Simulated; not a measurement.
# A failed many-body run on Te2Pt (1T monolayer)

What is wrong with this input for Te2Pt (1T monolayer)?

Method: G0W0 on PBE, plane waves, PAW; PAW set soft_1.

**1. Set-up**

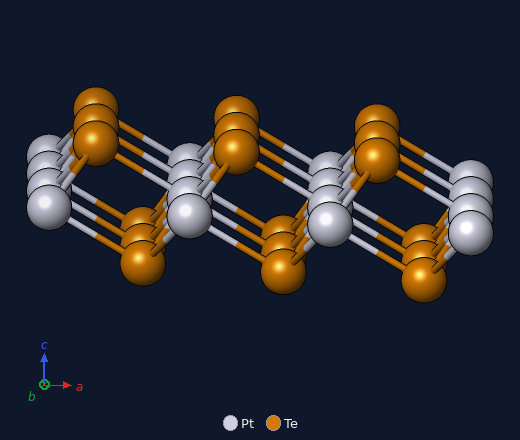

Start, viewed nearly edge on; platinum light grey, tellurium orange. 3×3×1 cells are drawn. Some periodic images of atoms are drawn too.

The cell holds 3 atoms: 1 Pt and 2 Te. Cell: a = 4.027 Å, b = 4.027 Å, c = 28.700 Å, α = 90.0°, β = 90.0°, γ = 120.0°. Vacuum lies along c.

The structure was relaxed with PBE. The runs that relaxed it are not among those shown. Spin-orbit coupling is left out unless a step names it. The Coulomb interaction is cut off across the vacuum.

**2. First try**

File input.yaml:

```yaml
crystal:
  lattice:
    - [4.0267128038, 0.0, 0.0]
    - [-2.0133564019, 3.4872355818, 0.0]
    - [0.0, 0.0, 28.7]
  atoms:
    - { symbol: Pt, position: [0.0, 0.0, 0.5] }
    - { symbol: Te, position: [0.3333333333, 0.6666666667, 0.5483232634] }
    - { symbol: Te, position: [0.6666666667, 0.3333333333, 0.4516767366] }
  periodic: [true, true, false]
kpoints:
  mp_grid: { grid: [3, 3, 1] }
hamiltonian:
  xc: pbe
  pseudopotentials: { kind: paw, paw: { folder: soft_1 } }
scf:
  occupations: { method: fermi_dirac, width: 2.0 }
gw:
  n_empty_bands: 425
  ecut_chi: 60
  qp_bands: [v2, c2]
  qp_kpoints: band_edges
  screening: { model: contour_deformation }
```

On the command line:

```sh
dft run input.yaml --threads 4 --pin off --max-ram 17510MiB --backend cpu --events-out ev --progress --plain --runs-dir out
```

Numbers of over 12 decimals in the logs are rounded to 6 here.

The log of the run:

```text
band count auto-derived: 187 (N_el = 50.0; filled up to band 25; 30 by the electrons, moments and atoms)
Engine: dft, aarch64-unknown-linux-gnu
Pseudopotentials: kind: paw
Pseudopotential: Pt, paw, valence charge 18, recommended cutoff 420 eV (normal), soft_1/Pt.paw
Pseudopotential: Te, paw, valence charge 16, recommended cutoff 420 eV (normal), soft_1/Te.paw
Functional definition: PBE
  parameter kappa = 0.804
  parameter beta = 0.066725
  exchange = pbe_x(kappa = kappa, mu = beta*pi^2/3)
  correlation = pbe_c(beta = beta)
Crystal: 3 atoms, lattice volume = 403.008 Å³
Basis set: ecut = 420 eV, 7907 PW (Γ)
Bands: 187, of which v1, the nominal top of the filled ones, is band 25 counted from 1 (24 counted from 0)
Symmetry: 12 space group operations
Space group: P-3m1 (ITA 164), of the structure as read, at distance tolerance 7.4e-5 Å
k-points: 3 of 9
Non-local potential: Pt, projectors of the file, l = 0: 3, l = 1: 2, l = 2: 2, l = 3: 1
Non-local potential: Te, projectors of the file, l = 0: 2, l = 1: 2, l = 2: 2, l = 3: 1
PAW form: soft (Blöchl's): semilocal exchange-correlation on the pseudo side does not see the compensation charge
PAW one-centre angular grid: Pt, 590 points (default); XC on 64 Gauss nodes
PAW one-centre angular grid: Te, 590 points (default); XC on 64 Gauss nodes
Initial density: superposition of atomic densities (neutral atoms: chi_scale 0, normalization atom)
Initial wavefunctions: pseudopotential atomic-orbital guess
Functional: x = pbe(κ = 0.804, μ = 0.219515), c = pbe(β = 0.066725)
SCF iter   1: F=—  HF=-26499.795136 eV  |F-HF|=—  |Δ(HF+E_count)|=         —  Δρ=2.99e-2  dr2=1.33e1  ethr=3.10e-3  ⟨swp⟩=13.3  Hψ=4267  notcnv=0
preconditioner: auto → LDOS  [metal: Δε(μ)=1.430 eV  Ē_g=27.236 eV  σ=2.000 eV  W_gap=0.18  n_scr=58 (ndim 8)  ℏωp=8.7 eV  f_vac=0.760  D(μ)=2.26/eV (n_scr^D=8)  β→1.0]
SCF iter   2: F=—  HF=-26498.539890 eV  |F-HF|=—  |Δ(HF+E_count)|=    1.26e0  Δρ=8.86e-3  dr2=1.44e0  ethr=3.10e-3  ⟨swp⟩=2.0  Hψ=679  notcnv=0
SCF iter   3: F=—  HF=-26498.275514 eV  |F-HF|=—  |Δ(HF+E_count)|=   2.64e-1  Δρ=5.53e-3  dr2=2.20e-1  ethr=2.88e-3  ⟨swp⟩=1.3  Hψ=649  notcnv=0
SCF iter   4: F=—  HF=-26498.228826 eV  |F-HF|=—  |Δ(HF+E_count)|=   4.67e-2  Δρ=1.13e-3  dr2=2.29e-2  ethr=4.39e-4  ⟨swp⟩=1.7  Hψ=776  notcnv=0
SCF iter   5: F=—  HF=-26498.226564 eV  |F-HF|=—  |Δ(HF+E_count)|=   2.26e-3  Δρ=4.02e-4  dr2=3.12e-3  ethr=4.59e-5  ⟨swp⟩=2.3  Hψ=876  notcnv=0
SCF iter   6: F=—  HF=-26498.225963 eV  |F-HF|=—  |Δ(HF+E_count)|=   6.00e-4  Δρ=1.43e-4  dr2=9.19e-5  ethr=6.24e-6  ⟨swp⟩=3.3  Hψ=1075  notcnv=0
SCF iter   7: F=—  HF=-26498.225975 eV  |F-HF|=—  |Δ(HF+E_count)|=   1.18e-5  Δρ=4.40e-5  dr2=8.28e-6  ethr=1.84e-7  ⟨swp⟩=4.3  Hψ=1020  notcnv=0
SCF iter   8: F=—  HF=-26498.225975 eV  |F-HF|=—  |Δ(HF+E_count)|=   5.20e-8  Δρ=1.16e-5  dr2=9.32e-7  ethr=1.66e-8  ⟨swp⟩=4.3  Hψ=1036  notcnv=0
SCF iter   9: F=—  HF=-26498.225974 eV  |F-HF|=—  |Δ(HF+E_count)|=   1.18e-6  Δρ=1.49e-6  dr2=1.41e-7  ethr=1.86e-9  ⟨swp⟩=3.7  Hψ=1150  notcnv=0
SCF iter  10: F=-26498.225974 eV  HF=-26498.225974 eV  |F-HF|=2.33e-10  |Δ(HF+E_count)|=   1.58e-7  Δρ=6.45e-7  dr2=1.18e-9  ethr=2.00e-10  ⟨swp⟩=26.3  Hψ=5691  notcnv=0
Error: refused after 10 iterations: slab_electrons_in_vacuum = 1.39e-3 (threshold 1.00e-6); electrons that its smearing lays highest leave the slab for the vacuum on both its sides, from a quarter of the vector that does not repeat out to the cut: the least energy of a wave there at their k-point stands 19.0 eV under their level, and 1.39e-3 e/Å² of theirs stand a quarter out or further, so that the energy and levels can hang on that vector's length. Under a cutoff below the recommended one the basis itself can leave a density there or draw electrons out: first raise basis.ecutwfc. Narrow scf.occupations.width, or fill by another scf.occupations.method. [rest of the remark cut]
```

Run time: 9.3 s. Hardware: 4 threads of Arm Neoverse V1, shared host; peak memory 0.81 GiB.

Reading the cycles: dr2 is the Hartree energy of the density residual (eV), the measure of convergence; HF is the Harris–Foulkes estimate of the energy, which meets the free energy F at convergence.

**What went wrong?**

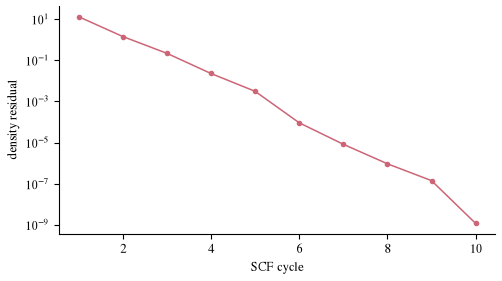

Residual by cycle in this run.

The run ended with an error.

After 10 cycles the residual stands at 1.2e-9.

The program's message: “Error: refused after 10 iterations: slab_electrons_in_vacuum = 1.39e-3 (threshold 1.00e-6); electrons that its smearing lays highest leave the slab for the vacuum on both its sides, from a quarter of …”

The fault: smeared occupations of electronvolts. A wide smearing fills conduction states and empties valence ones, so the start is no longer the insulator.

**3. A better input**

G0W0 replaces the xc potential by the self-energy, built once from these orbitals. Only a window of levels is corrected, while the sums run over the empty bands that the input names. This step takes PAW set soft_1 files.

Changes to input.yaml since step 2:

```diff
@@ -16,6 +16,6 @@
 scf:
-  occupations: { method: fermi_dirac, width: 2.0 }
+  occupations: { method: fixed }
 gw:
-  n_empty_bands: 425
-  ecut_chi: 60
+  n_empty_bands: 363
+  ecut_chi: 54.0
   qp_bands: [v2, c2]
```

The log of the run:

```text
[...]
Crystal: 3 atoms, lattice volume = 403.008 Å³
Basis set: ecut = 420 eV, 7907 PW (Γ)
Bands: 30, of which v1, the nominal top of the filled ones, is band 25 counted from 1 (24 counted from 0)
[... 1 set-up line as in the run before ...]
[...]
k-points: 3 of 9
[...]
SCF iter   1: F=—  HF=-26486.455057 eV  |F-HF|=—  |Δ(HF+E_count)|=         —  Δρ=2.45e-2  dr2=2.26e0  ethr=3.10e-3  ⟨swp⟩=6.7  Hψ=432  notcnv=0  defer=7
[...]
SCF iter   8: F=-26486.010003 eV  HF=-26486.010003 eV  |F-HF|=1.09e-8  |Δ(HF+E_count)|=   1.56e-6  Δρ=4.22e-6  dr2=8.84e-8  ethr=2.00e-10  ⟨swp⟩=21.3  Hψ=594  notcnv=0
SCF 1 converged in 8 iterations: F = -26486.010003 eV  dr2 = 8.84e-8
[...]
NSCF: frozen V_eff on 3 k-points
G₀W₀ screening: q 1/3
[... further progress lines ...]
[...]
SCF converged after 8 iterations
Free energy (F): -26486.010003 eV
[...]
ik  band        ε_KS         Σx   Σc(E_QP)       V_xc       Z   E_QP_lin       E_QP  E_QP is
     0    24     -4.6057   -16.2651     1.0233   -15.0392  0.7402    -4.8092    -4.8083  root
     0    25     -4.6057   -16.2651     1.0233   -15.0392  0.7402    -4.8092    -4.8083  root
     0    26     -2.2780   -16.0378    -2.5313   -19.2808  0.7271    -1.5474    -1.5663  root
     0    27     -2.2780   -16.0378    -2.5313   -19.2808  0.7271    -1.5474    -1.5663  root
     1    24     -5.8690   -18.9192     2.0440   -16.5954  0.7242    -6.1516    -6.1488  root
     1    25     -5.5458   -17.1137     1.5447   -15.2767  0.7275    -5.8409    -5.8380  root
     1    26     -3.4422   -14.5576    -2.5075   -17.6583  0.7328    -2.8373    -2.8490  root
     1    27     -2.5949   -14.9352    -2.6706   -18.2673  0.7172    -1.9236    -1.9334  root
     2    24     -6.2624   -23.5171     3.1472   -20.1223  0.7071    -6.5123    -6.5100  root
     2    25     -6.2624   -23.5171     3.1472   -20.1223  0.7071    -6.5123    -6.5100  root
     2    26     -3.5353   -14.0320    -2.5725   -17.1780  0.7338    -2.9518    -2.9618  root
     2    27     -3.5353   -14.0320    -2.5725   -17.1780  0.7338    -2.9518    -2.9618  root
[key lines of the parts left out:]
Fermi energy:    -4.605736 eV
```

It took 35 s on 4 threads; peak memory 1.8 GiB.

This step gave:

```
bands summed                                 : 388
plane waves in the screening matrix          : 389
q-points in the mesh                         : 9
G0W0 gap on the mesh                         : 1.846 eV
k of the valence top                         : 0, 0, 0
k of the conduction bottom                   : 0.3333, 0.3333, 0
starting gap on the mesh                     : 1.070 eV
Z at the valence top                         : 0.7402
Z at the conduction bottom                   : 0.7338
least direct G0W0 gap on the computed points : 2.989 eV
```

The gap on the mesh goes from 1.07 eV to 1.85 eV, a correction of +0.78 eV. Between the two edge states, bare exchange in place of the xc potential would open the gap by 4.37 eV, and correlation takes back 3.60 eV.

**4. Outcome**

| Quantity | Value |
| --- | --- |
| first try | crashed after 9.3 s |
| better run | G0W0 gap on the mesh 1.85 eV (3×3×1 mesh, 363 empty bands, screening to 54 eV, PAW set soft_1 files) |

What this shows: The second run differs in: empty bands, screening cutoff (eV) and smearing (eV). Bands and cutoff are finite, so the gap is not at the basis limit. The miss can reach some tenths of an eV and take either sign; the mesh is an error of its own. The mesh in the plane is coarse for a sheet; gap and any exciton binding can still move on denser ones. The runs have no spin polarisation. For a closed low-spin shell that is the natural state; where a d or f shell is open it is a constraint, and the gap is then not the crystal's own. With d states at the gap, one-shot GW leans hard on its start. The many-body steps are scalar-relativistic: spin-orbit coupling is not in them.

[Paths, hosts, dates, memory and timing lines, banners, echoed tables and standing remarks are left out of the program output.]

[Logs are printed without paths, hosts, clocks, repeated set-up lines and the standing remarks that a program may print on its own settings, such as how far it seeks lower states.]

[Runs of the session that timed out or met a known fault of the program may be left out.]

[Cells called generated may have been cut or substituted from an entry of the Crystallography Open Database or the Materials Project.]

[Hosts, paths, dates, database ids (printed as entryN), source tags and the programs' standing remarks are cut or masked in the printed files.]
